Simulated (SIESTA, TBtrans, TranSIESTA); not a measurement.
# Transport through 13 atomic layers of AlAs(001), As-terminated, between Fe(100) leads, part 4 of 4

How much does the conductance of 13 atomic layers of AlAs(001), As-terminated, between Fe(100) leads change when one lead's moments are turned? The current runs along the third cell vector; the first and last atoms are layers of the leads.

SIESTA 5.4.2, TranSIESTA 5.4.2 and TBtrans 5.4.2; LDA, numerical atomic orbitals (SZP), PseudoDojo norm-conserving files converted to PSML; Green functions with half-infinite leads (the session's first sound run).

So far, conductance (G₀): step 4 (transmission at zero bias, case parallel) 0.00181.

### 6. The junction at zero bias, case antiparallel

This step: LDA, numerical atomic orbitals (SZP), PseudoDojo norm-conserving files converted to PSML; open system by non-equilibrium Green functions (TranSIESTA 5.4.2).

System of this step: 13 atomic layers of AlAs(001), As-terminated, between Fe(100) leads, antiparallel. The cell holds 47 atoms: 34 Fe, 7 As and 6 Al. Its edges and angles: a = 4.002 Å, b = 4.002 Å, c = 43.308 Å, α = 90.0°, β = 90.0°, γ = 90.0°. Regions: left electrode layer, 12 atoms (12 Fe); scattering region, 23 atoms (10 Fe, 7 As and 6 Al); right electrode layer, 12 atoms (12 Fe). The structure's axis is c.

Changed here: antiparallel.

File DEV.fdf:

```
SystemLabel DEV
NumberOfAtoms 47
NumberOfSpecies 3
%block ChemicalSpeciesLabel
  1 26 Fe
  2 33 As
  3 13 Al
%endblock ChemicalSpeciesLabel
LatticeConstant 1.0 Ang
%block LatticeVectors
  4.002224 0.000000 0.000000
  0.000000 4.002224 0.000000
  0.000000 0.000000 43.307556
%endblock LatticeVectors
AtomicCoordinatesFormat Ang
%block AtomicCoordinatesAndAtomicSpecies
  0.000000 0.000000 0.707500 1
  2.001112 2.001112 0.707500 1
  2.001112 0.000000 2.122500 1
  0.000000 2.001112 2.122500 1
  0.000000 0.000000 3.537500 1
  2.001112 2.001112 3.537500 1
  2.001112 0.000000 4.952500 1
  0.000000 2.001112 4.952500 1
  0.000000 0.000000 6.367500 1
  2.001112 2.001112 6.367500 1
  2.001112 0.000000 7.782500 1
  0.000000 2.001112 7.782500 1
  0.000000 0.000000 9.197500 1
  2.001112 2.001112 9.197500 1
  2.001112 0.000000 10.612500 1
  0.000000 2.001112 10.612500 1
  0.000000 0.000000 12.256778 2
  2.001112 0.000000 13.705028 3
  2.001112 2.001112 15.153278 2
  0.000000 2.001112 16.601528 3
  0.000000 0.000000 18.049778 2
  2.001112 0.000000 19.498028 3
  2.001112 2.001112 20.946278 2
  0.000000 2.001112 22.394528 3
  0.000000 0.000000 23.842778 2
  2.001112 0.000000 25.291028 3
  2.001112 2.001112 26.739278 2
  0.000000 2.001112 28.187528 3
  0.000000 0.000000 29.635778 2
  2.001112 0.000000 31.280056 1
  0.000000 2.001112 31.280056 1
  0.000000 0.000000 32.695056 1
  2.001112 2.001112 32.695056 1
  2.001112 0.000000 34.110056 1
  0.000000 2.001112 34.110056 1
  0.000000 0.000000 35.525056 1
  2.001112 2.001112 35.525056 1
  2.001112 0.000000 36.940056 1
  0.000000 2.001112 36.940056 1
  0.000000 0.000000 38.355056 1
  2.001112 2.001112 38.355056 1
  2.001112 0.000000 39.770056 1
  0.000000 2.001112 39.770056 1
  0.000000 0.000000 41.185056 1
  2.001112 2.001112 41.185056 1
  2.001112 0.000000 42.600056 1
  0.000000 2.001112 42.600056 1
%endblock AtomicCoordinatesAndAtomicSpecies
%block DM.InitSpin
  1 2.50
  2 2.50
  3 2.50
  4 2.50
  5 2.50
  6 2.50
  7 2.50
  8 2.50
  9 2.50
  10 2.50
  11 2.50
  12 2.50
  13 2.50
  14 2.50
  15 2.50
  16 2.50
  30 -2.50
  31 -2.50
  32 -2.50
  33 -2.50
  34 -2.50
  35 -2.50
  36 -2.50
  37 -2.50
  38 -2.50
  39 -2.50
  40 -2.50
  41 -2.50
  42 -2.50
  43 -2.50
  44 -2.50
  45 -2.50
  46 -2.50
  47 -2.50
%endblock DM.InitSpin
XC.Functional LDA
XC.Authors PW92
PAO.BasisSize SZP
PAO.EnergyShift 0.01 Ry
PAO.SplitNorm 0.15
Mesh.Cutoff 300 Ry
ElectronicTemperature 300 K
Spin polarized
MaxSCFIterations 200
SCF.MustConverge true
SCF.DM.Tolerance 0.002
SCF.H.Tolerance 0.03 eV
TS.SCF.DM.Tolerance 0.0001
TS.SCF.H.Tolerance 2.205e-04 Ry
SCF.Mixer.Method Pulay
SCF.Mixer.Weight 0.05
SCF.Mixer.History 10
WriteMullikenPop 1
%block kgrid.MonkhorstPack
  6 0 0 0.0
  0 6 0 0.0
  0 0 2 0.0
%endblock kgrid.MonkhorstPack
%block TS.Elecs
  Left
  Right
%endblock TS.Elecs
%block TS.Elec.Left
  HS ELEC.TSHS
  DM-init bulk
  chemical-potential Left
  semi-inf-direction -A3
  electrode-position 1
  bulk true
  Eta 0.0001 eV
  Out-of-core true
  tbt.Out-of-core false
%endblock TS.Elec.Left
%block TS.Elec.Right
  HS ELECR.TSHS
  DM-init bulk
  chemical-potential Right
  semi-inf-direction +A3
  electrode-position end -1
  bulk true
  Eta 0.0001 eV
  Out-of-core true
  tbt.Out-of-core false
%endblock TS.Elec.Right
%block TS.ChemPots
  Left
  Right
%endblock TS.ChemPots
%block TS.ChemPot.Left
  mu V/2
  contour.eq
    begin
      C-Left
      T-Left
    end
%endblock TS.ChemPot.Left
%block TS.Contour.C-Left
  part circle
  from -110.0 eV + V/2 to -10 kT + V/2
  points 40
  method g-legendre
%endblock TS.Contour.C-Left
%block TS.Contour.T-Left
  part tail
  from prev to inf
  points 10
  method g-fermi
%endblock TS.Contour.T-Left
%block TS.ChemPot.Right
  mu -V/2
  contour.eq
    begin
      C-Right
      T-Right
    end
%endblock TS.ChemPot.Right
%block TS.Contour.C-Right
  part circle
  from -110.0 eV - V/2 to -10 kT - V/2
  points 40
  method g-legendre
%endblock TS.Contour.C-Right
%block TS.Contour.T-Right
  part tail
  from prev to inf
  points 10
  method g-fermi
%endblock TS.Contour.T-Right
TS.Elecs.Neglect.Principal true
TS.Contours.Eq.Pole 2.5 eV
%block TS.Contours.nEq
  neq
%endblock TS.Contours.nEq
%block TS.Contour.nEq.neq
  part line
  from -|V|/2 - 5 kT to |V|/2 + 5 kT
  delta 0.02 eV
  method mid-rule
%endblock TS.Contour.nEq.neq
Diag.ParallelOverK true
SaveElectrostaticPotential true
DM.UseSaveDM true
SolutionMethod transiesta
TS.Voltage 0 eV
TS.SCF.dQ.Converge false
TS.Contours.nEq.Eta 0.005 eV
```

Launch:

```
$ OMP_NUM_THREADS=1 mpirun -n 4 siesta DEV.fdf > antiparallel.scf0.out
```

The program printed:

```text
[...]
initatomlists: Number of atoms, orbitals, and projectors:     47   594   846
siesta: k-grid: Number of k-points = 46
ts: Voltage                                         =    0.0000 Volts
Attempting to read DM, EDM from TSDE file... Failed...
Attempting to read DM from file... Failed...
InitMesh: MESH = 48 x 48 x 480 = 1105920
[...]
iscf     Eharris(eV)        E_KS(eV)     FreeEng(eV)     dDmax    Ef(eV) dHmax(eV)
[...]
ts-scf:   17  -169302.179067  -169302.194019  -169302.194019  0.000119 -4.308148  0.011977
ts-q:   282.062   191.067     0.968   191.067     0.948  0.451E-01 -0.414E+01
ts-scf:   18  -169302.175754  -169302.184896  -169302.184896  0.000164 -4.308148  0.011662
ts-q:   282.062   191.067     0.968   191.067     0.948  0.450E-01 -0.414E+01
ts-scf:   19  -169302.182636  -169302.183772  -169302.183772  0.000037 -4.308148  0.008081
ts-q:   282.062   191.067     0.968   191.067     0.948  0.450E-01 -0.414E+01
ts-scf:   20  -169302.195325  -169302.189548  -169302.189548  0.000161 -4.308148  0.002892
[...]
Total charge                  [Q]  :    331.45037    335.59463    667.04500
Excess charge                [dQ]  :  4.50035E-02
siesta:         Total = -136382.962030
siesta:         Fermi =      -4.308148
Job completed
```

It took 26 min on 4 MPI ranks of Arm Neoverse V1, shared host; peak memory 1.7 GiB.

This step gave:

```yaml
orbitals: 594
excess_charge_of_the_open_region: 0.045 e
```

The open region is not held to a fixed charge; it ends 0.045 electron over neutrality, which can shift levels. The largest force on an atom between the electrode layers and over 3 Å from them is 1.4 eV/Å, so this geometry lies well off its minimum at this level.

### 7. T(E) at 0 V, case antiparallel

This step: LDA, numerical atomic orbitals (SZP), PseudoDojo norm-conserving files converted to PSML; open system by non-equilibrium Green functions (TBtrans 5.4.2).

File TBT.fdf:

```
TS.Voltage 0 eV
%block TBT.k
  8 0 0 0.0
  0 8 0 0.0
  0 0 1 0.0
%endblock TBT.k
%block TBT.Contour.line
  from -1.02 eV to 1.02 eV
  delta 0.04 eV
  method mid-rule
%endblock TBT.Contour.line
TBT.T.Bulk true
TBT.DOS.Gf true
TBT.T.Eig 3
TBT.Elecs.Eta 0.0001 eV
%include DEV.fdf
```

Launch:

```
$ OMP_NUM_THREADS=1 mpirun -n 4 tbtrans TBT.fdf > antiparallel.tbt0.out
```

The program printed:

```text
[set-up: chosen lines alone; mixer, timer, moment and ruler lines and repeats of a warning are left out throughout]
                           *  WELCOME TO TBtrans  *
reinit: Reading from file TBT.fdf
reinit: System Label: DEV
tbt: Number of transport k-points = 34
tbt: Electronic temperature (reference)             =  300.0000 K
tbt: No applied bias
tbt:           >> Electrodes <<
tbt: >> Left
tbt:   Chemical shift                               =    0.000000 eV
tbt:   Electronic temperature                       =  300.000000 K
[...]
Right principal cell is perfect!
Region (23): [A]-device
  [ 13 -- 35 ]
  [ 1 -- 12 ]
  [ 13 -- 18 ]
  [ 36 -- 47 ]
  [ 28 -- 35 ]
Region (4): [TRI] device region
tbt: [memory] sum of electrode and sparse: 14.804 MB
tbt: Estimated file size of DEV.TBT_UP.nc: 3.977 MB
[...]
Currents (ensure entire Fermi function window):
Left -> Right, V [V] / I [A]:  0.00000     V /  0.00000     A
Left -> Right, V [V] / P [W]:  0.00000     V /  0.00000     W
[...]
tbt: Estimated file size of DEV.TBT_DN.nc: 3.977 MB
[...]
Currents (ensure entire Fermi function window):
Left -> Right, V [V] / I [A]:  0.00000     V /  0.00000     A
Left -> Right, V [V] / P [W]:  0.00000     V /  0.00000     W
```

Elapsed: 5.8 min, on 4 MPI ranks; peak memory 0.29 GiB.

Numbers from this step:

| Property | Result |
| --- | --- |
| transmission of spin up | 4.00e-4 |
| transmission of spin down | 4.25e-4 |
| conductance | 8.81e-4 G₀ |
| conductance per area | 4.26e11 S/m² |

Each spin. Transmission against energy, zero at the Fermi level:

```
energy (eV)       up     down
     -1.000   7.6e-4   7.7e-4
     -0.920  0.00136  0.00129
     -0.800   6.1e-4   6.0e-4
     -0.720   8.7e-4   8.6e-4
     -0.600  0.00110  0.00106
     -0.520  0.00115  0.00113
     -0.400  0.00155  0.00159
     -0.320  0.00101   1.0e-3
     -0.240  0.00557  0.00478
     -0.200  0.00119  0.00165
     -0.120   2.0e-4   2.0e-4
      0.000   4.0e-4   4.3e-4
      0.080  0.00135   0.0276
      0.120   7.2e-4   6.9e-4
      0.200   5.4e-4   5.4e-4
      0.320  0.00137  0.00140
      0.400  0.00126  0.00133
      0.480  0.00278  0.00294
      0.600  0.00237  0.00226
      0.720  0.00106  0.00105
      0.800  0.00293  0.00284
      0.880  0.00781  0.00780
      1.000   0.0574   0.0572
```

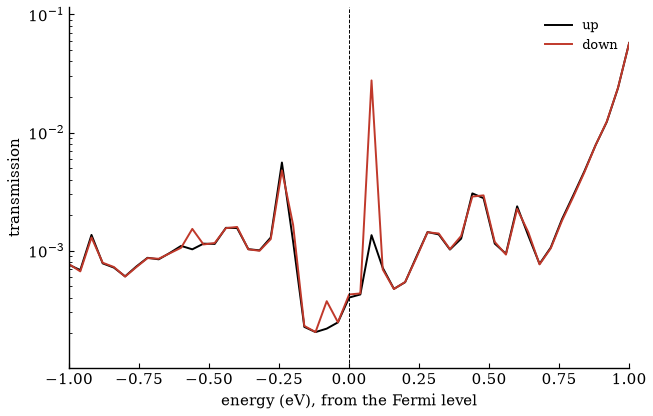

Transmission, plotted against energy.

The conductance is 8.8e-4 G0, 0.49 times that of the case parallel. That is a thermal mean; T at the Fermi level itself gives 4.1e-4 G0, and T(E) is not smooth near it. One point of the energy grid, at +0.08 eV, carries about 74 % of the thermally weighted sum, so the grid doesn't resolve T(E) there and the value is uncertain. Per area that is a resistance of 2.35 Ω µm².

### 8. Magnetoresistance

This step: magnetoresistance from the two alignments (SIESTA post-processed).

The two alignments give the magnetoresistance, (G parallel − G antiparallel) / G antiparallel.

This step gave:

```
conductance, parallel     : 0.001809 G₀
conductance, antiparallel : 8.81e-4 G₀
magnetoresistance         : 105.3 %
```

### 9. Outcome

```yaml
conductance_parallel: 0.00181 G₀
conductance_antiparallel: 8.8e-4 G₀
magnetoresistance: 105 %
```

In words: Turning one lead's moments takes the conductance from 0.00181 to 8.8e-4 G0, a magnetoresistance of (0.001809 − 8.81e-4) / 8.81e-4 = 105 %. In the case parallel the junction passes 0.065 % of what the lead's channels allow, which is tunnelling. A band edge or a sharp feature lies within a few thermal energies of the Fermi level, so the conductance differs from T(E_F), and it and the thermopower move with small shifts of the levels. Its spin polarisation (up − down)/(up + down) at the Fermi level is 69 %, and it runs from -68 to 89 % within 0.08 eV. The geometry stands as built, unrelaxed; at zero bias the first case bears forces up to 1.4 eV/Å on atoms away from the electrode layers. In the case antiparallel T(E), summed over spins, doesn't run one way near the Fermi level; it lies from 4.9e-4 to 0.029 within 0.08 eV. The transverse mesh and the energy step were not refined, so the conductance is not shown to be converged. TranSIESTA warns that the electrodes have fewer than the 20 k-points along the current that it recommends. The barrier is strained to the lead's lattice, with one termination and registry; semilocal functionals give it too small a gap. Moments are collinear throughout. Of the session's 8 records, 1 is not shown: repeated electrode runs and relaxations, cycles of the same form as earlier ones, some side tests of settings, or summaries that rest on unsound runs.

[Logs are printed without paths, hosts, clocks, repeated set-up lines and the standing remarks that a program may print on its own settings, such as how far it seeks lower states.]

[Hosts, paths, dates, database ids (printed as entryN), source tags and the programs' standing remarks are cut or masked in the printed files.]

[The hand estimate by Mott's formula is printed only where it lies within 25 % of the full integral.]
